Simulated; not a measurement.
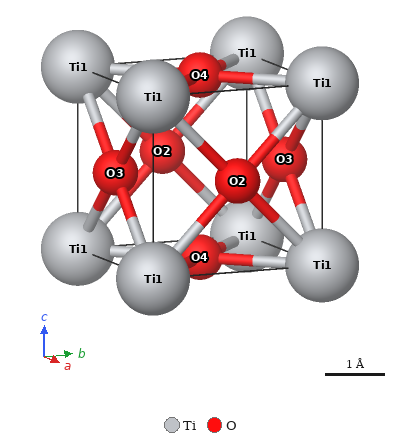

The structure (ball-and-stick view of the cell of the calculation, seen slightly off an axis; atoms are numbered from 1 in the order of the input).

# TiO$_{3}$: single-point calculation

- system: TiO$_{3}$ (4 atoms in the cell)
- method: DFT, r2SCAN, plane waves, PAW, no spin polarisation

The structure was made by swapping elements on the sites of another compound; it need not be a known phase. Figures and captions count atoms from 1; the log counts them from 0 in places.

### The input
```yaml
crystal:
  lattice:
    - [3.1829942496, 0.0, 0.0]
    - [0.0, 3.1829942496, 0.0]
    - [0.0, 0.0, 3.1829942496]
  atoms:
    - { symbol: Ti, position: [0.0, 0.0, 0.0] }
    - { symbol: O, position: [0.0, 0.5, 0.5] }
    - { symbol: O, position: [0.5, 0.0, 0.5] }
    - { symbol: O, position: [0.5, 0.5, 0.0] }
basis:
  ecutwfc: 500
kpoints:
  mp_grid: { grid: [14, 14, 14] }
hamiltonian:
  xc: r2scan
scf:
  occupations: { method: gaussian, width: 0.1 }
  mixing: { preconditioner: none }
  n_extra_bands: 16
  algorithm: density_mixing
output:
  forces: true
  eigenvalues: true
  stress: true
```

Run as:
```bash
dft run input.yaml --threads 1 --pin off --max-ram 2560MiB --backend cpu --events-out ev --progress --plain --runs-dir out
```

### What the program printed
```
scf.n_extra_bands = 16 over 15 filled bands (N_el = 30.0): the run solves 31 bands
Engine: dft, aarch64-unknown-linux-gnu
Pseudopotentials: kind: paw
Pseudopotential: Ti, paw, valence charge 12, recommended cutoff 500 eV (meta_gga), Ti.paw
Pseudopotential: O, paw, valence charge 6, recommended cutoff 500 eV (meta_gga), O.paw
Functional definition: r2SCAN
  parameter k0 = 0.174
  parameter k1 = 0.065
  parameter a1 = 4.9479
  exchange = r2scan_x(k0 = k0, k1 = k1, a1 = a1)
  correlation = r2scan_c
Crystal: 4 atoms, lattice volume = 32.248 Å³
Basis set: ecut = 500 eV, 799 PW (Γ), exchange–correlation on 96×96×96 points (64 copies of the dense FFT grid, shifted against one another)
Bands: 31, of which v1, the nominal top of the filled ones, is band 15 counted from 1 (14 counted from 0)
Symmetry: 48 space group operations
Space group: Pm-3m (ITA 221), of the structure as read, at distance tolerance 3.2e-5 Å
k-points: 120 of 2744
Non-local potential: Ti, projectors of the file, l = 0: 3, l = 1: 2, l = 2: 3, l = 3: 1
Non-local potential: O, projectors of the file, l = 0: 2, l = 1: 2, l = 2: 1
PAW form: soft (Blöchl's): semilocal exchange-correlation on the pseudo side does not see the compensation charge
PAW frozen core: Ti, regenerated for the run's functional (the file was generated under x = pbe(κ = 0.804, μ = 0.2195149727645171), c = pbe(β = 0.06672455060314922))
PAW frozen core: O, regenerated for the run's functional (the file was generated under x = pbe(κ = 0.804, μ = 0.2195149727645171), c = pbe(β = 0.06672455060314922))
PAW one-centre angular grid: Ti, 590 points (default); XC on 160 Gauss nodes
PAW one-centre angular grid: O, 302 points (default); XC on 160 Gauss nodes
Initial density: superposition of atomic densities (neutral atoms: chi_scale 0, normalization atom), corrected by the library's trained network
Initial wavefunctions: pseudopotential atomic-orbital guess
Functional: x = r2scan, c = r2scan; τ floored in thin density (d = 2e-4 eV/Å³)
SCF iter   1: F=—  HF=-4206.017393 eV  |F-HF|=—  |Δ(HF+E_count)|=         —  Δρ=4.68e-2  dr2=9.00e-1  dr2_τ=2.11e-1  ethr=1.77e-3  ⟨swp⟩=5.0  Hψ=16824  notcnv=0  defer=158
SCF iter   2: F=—  HF=-4206.861261 eV  |F-HF|=—  |Δ(HF+E_count)|=   8.44e-1  Δρ=1.85e-1  dr2=1.45e1  dr2_τ=8.06e-1  ethr=1.77e-3  ⟨swp⟩=2.8  Hψ=7175  notcnv=0  defer=1193  recentre
SCF iter   3: F=—  HF=-4206.027951 eV  |F-HF|=—  |Δ(HF+E_count)|=   8.33e-1  Δρ=2.58e-2  dr2=2.87e-1  dr2_τ=9.26e-3  ethr=1.77e-3  ⟨swp⟩=3.0  Hψ=5537  notcnv=0  defer=1187
SCF iter   4: F=—  HF=-4205.985734 eV  |F-HF|=—  |Δ(HF+E_count)|=   4.22e-2  Δρ=3.83e-3  dr2=1.45e-3  dr2_τ=2.70e-4  ethr=9.56e-4  ⟨swp⟩=2.0  Hψ=5295  notcnv=0  defer=1190
SCF iter   5: F=—  HF=-4205.985766 eV  |F-HF|=—  |Δ(HF+E_count)|=   3.12e-5  Δρ=1.28e-3  dr2=2.88e-4  dr2_τ=4.44e-5  ethr=4.84e-6  ⟨swp⟩=2.0  Hψ=3853  notcnv=0  defer=1190
SCF iter   6: F=—  HF=-4205.985801 eV  |F-HF|=—  |Δ(HF+E_count)|=   3.55e-5  Δρ=1.08e-3  dr2=4.32e-4  dr2_τ=2.39e-5  ethr=9.59e-7  ⟨swp⟩=2.0  Hψ=3619  notcnv=0  defer=1190
SCF iter   7: F=—  HF=-4205.985808 eV  |F-HF|=—  |Δ(HF+E_count)|=   7.26e-6  Δρ=1.02e-3  dr2=4.52e-4  dr2_τ=1.81e-5  ethr=9.59e-7  ⟨swp⟩=1.0  Hψ=2529  notcnv=0  defer=1190
SCF iter   8: F=—  HF=-4205.985764 eV  |F-HF|=—  |Δ(HF+E_count)|=   4.41e-5  Δρ=5.74e-4  dr2=1.43e-4  dr2_τ=5.80e-6  ethr=9.59e-7  ⟨swp⟩=1.0  Hψ=2529  notcnv=0  defer=1190
SCF iter   9: F=—  HF=-4205.985748 eV  |F-HF|=—  |Δ(HF+E_count)|=   1.59e-5  Δρ=2.58e-4  dr2=2.89e-5  dr2_τ=1.17e-6  ethr=4.76e-7  ⟨swp⟩=1.0  Hψ=2529  notcnv=0  defer=1190
SCF iter  10: F=—  HF=-4205.985748 eV  |F-HF|=—  |Δ(HF+E_count)|=   7.33e-7  Δρ=3.60e-6  dr2=1.60e-9  dr2_τ=4.86e-10  ethr=3.33e-10  ⟨swp⟩=8.7  Hψ=20511  notcnv=0
SCF iter  11: F=-4205.985748 eV  HF=-4205.985748 eV  |F-HF|=5.64e-11  |Δ(HF+E_count)|=  2.24e-10  Δρ=5.09e-7  dr2=6.30e-11  dr2_τ=6.04e-12  ethr=5.33e-12  ⟨swp⟩=1.9  Hψ=8764  notcnv=0
SCF 1 converged in 11 iterations: F = -4205.985748 eV  dr2 = 6.30e-11
  greatest PAW one-centre occupation: 0.999 electrons in one spin orbital (limit 2), on the Ti atom at site 0 (counted from 0), in its partial waves of l = 0
```

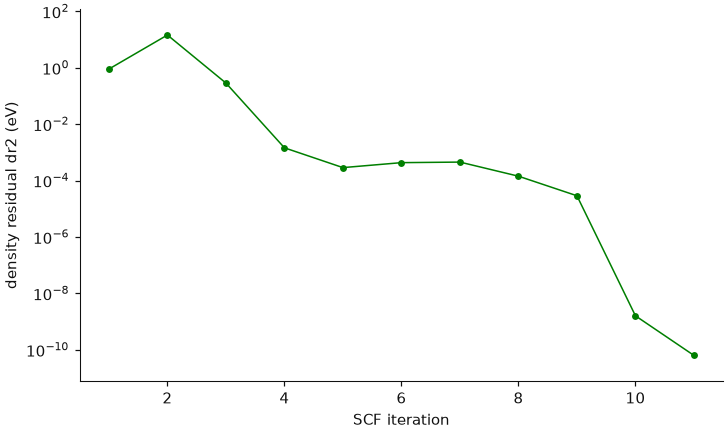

Convergence of the self-consistent field: density residual dr2 against the SCF iteration. The residual comes down, with one marked jump up, by a factor of about 15, at step 2.

```
SCF converged after 11 iterations
Free energy (F): -4205.985748 eV
Harris-Foulkes:  -4205.985748 eV  (|F-HF|=5.64e-11)
Internal energy: -4205.972427 eV  (E = F + TS)
E sigma→0 (E₀):  -4205.979087 eV
Entropy (-TS):   -0.013321 eV (-3.330 meV/atom)
Fermi energy:    12.721728 eV
--- Per-component energies (eV) ---
  E_band       = -136.105864
  E_kinetic    = 793.306805
  E_local      = -1288.508741  (includes V_loc(G=0)·N_el)
  E_nonlocal   = 146.654600
  E_hartree    = 456.682614
  E_xc         = -312.257192
  E_vxc        = -448.415634  (∫ρ·V_xc dr)
  E_paw        = -1530.368427  (= ΣΔE_a)
  E_vpaw       = -281.607229  (= ΣTr[D̂ρ^β])
  E_aug_tail   = 0.003091  (compensation charges beyond the density's cutoff)
  E_vtau       = 29.096095  (kinetic-family band-sum trace: ∫τ·v_τ [+ j·A + Jᵃ·Aᵃ] dr)
  E_ewald      = -2471.135898
  E_core_change = -0.349280  (= ΣΔE_core)
  E_smearing   = -0.013321  (= −TS)
  E_closure    = -0.000000  (closes the sum)
  Σ components = -4205.985748   (vs F -4205.985748, Δ=0.00e0)
--- Forces (eV/Å), atoms counted from 1 ---
  atom   1  Ti    -0.00000000     0.00000000     0.00000000
  atom   2  O      0.00000000     0.00000000    -0.00000000
  atom   3  O      0.00000000    -0.00000000    -0.00000000
  atom   4  O      0.00000000    -0.00000000     0.00000000
  max |Σ_I F_I| component: 2.61e-29 eV/Å
--- Stress (GPa, compression-positive) ---
        0.000408      -0.000000       0.000000
        0.000000       0.000408       0.000000
        0.000000       0.000000       0.000408
  P = ⅓ Tr σ = 0.0004 GPa (0.004 kbar)
--- Band table (eV; the first three rows and the last of 120) ---
  k-point 0: bands = ["-48.3771", "-23.3813", "-23.3813", "-23.3813", "-9.7870", "-4.9249", "-4.9249", "6.6027", "6.6027", "6.6027", "10.4497", "10.4497", "10.4497", "12.6925", "12.6925", "13.1398", "13.1398", "13.1398", "13.5054", "13.5054", "13.5054", "21.2856", "29.9369", "31.2055", "31.2055", "35.6402", "35.6402", "35.6402", "36.8291", "36.8291", "36.8291"]
  k-point 1: bands = ["-48.3764", "-23.3913", "-23.3804", "-23.3804", "-9.7351", "-4.9934", "-4.9118", "6.6088", "6.6088", "6.6519", "10.1527", "10.3303", "10.3303", "12.7174", "12.9967", "13.0556", "13.0885", "13.0885", "13.5104", "13.6910", "13.6910", "21.4408", "30.0611", "30.9756", "31.2940", "35.3180", "35.3180", "35.6185", "36.9020", "37.1637", "37.1637"]
  k-point 2: bands = ["-48.3745", "-23.4191", "-23.3776", "-23.3776", "-9.5819", "-5.1927", "-4.8742", "6.6236", "6.6236", "6.7985", "9.5425", "10.0580", "10.0580", "12.6032", "12.9521", "12.9521", "13.0071", "13.5245", "13.6263", "14.1471", "14.1471", "21.8803", "30.3522", "30.4266", "31.5559", "34.7292", "34.7292", "35.5564", "37.0679", "37.7927", "37.7927"]
  k-point 119: bands = ["-48.3373", "-23.4947", "-23.4947", "-23.4947", "-6.5247", "-6.5247", "-6.5247", "4.8633", "5.8856", "5.8856", "5.8856", "12.7312", "12.7312", "12.7312", "13.4979", "13.4979", "14.1808", "14.1808", "14.1808", "14.2377", "14.2377", "23.1348", "31.7643", "31.7643", "31.7643", "35.3009", "35.3009", "35.3009", "38.1968", "41.4368", "41.4368"]
```

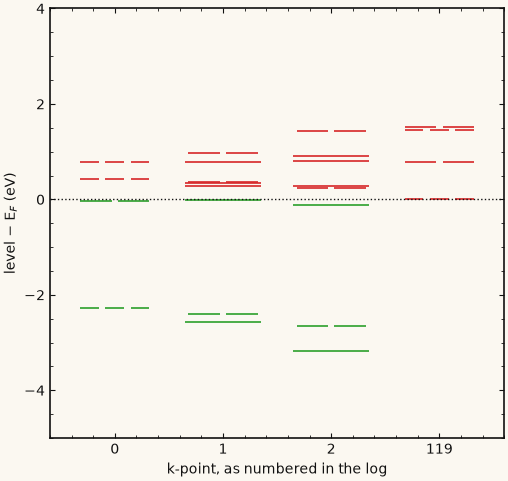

Kohn–Sham levels near the Fermi level (dotted) at the few k-points that the log prints; levels within 0.02 eV of each other stand side by side. The system is metallic on the full mesh.

### Results in brief

| quantity | value |
| --- | --- |
| outcome | converged |
| space group (tolerance 0.01 Å) | Pm-3m (221) |
| electrons treated | 30 |
| free energy | −4205.9857 eV |
| Fermi energy | 12.722 eV |
| gap on the k-point mesh | none (metallic) |
| pressure | 0.00 GPa |
| largest force (length of the vector) | under 0.001 eV/Å |
| hardware | 1 thread of Arm Neoverse N1, 60 GiB of memory available, shared host |
| wall time | 25 s |
| peak memory | 0.45 GiB |

### Remarks

Settings chosen away from the usual ones: scf.mixing.preconditioner set to none; scf.n_extra_bands set to 16; scf.algorithm set to density_mixing.
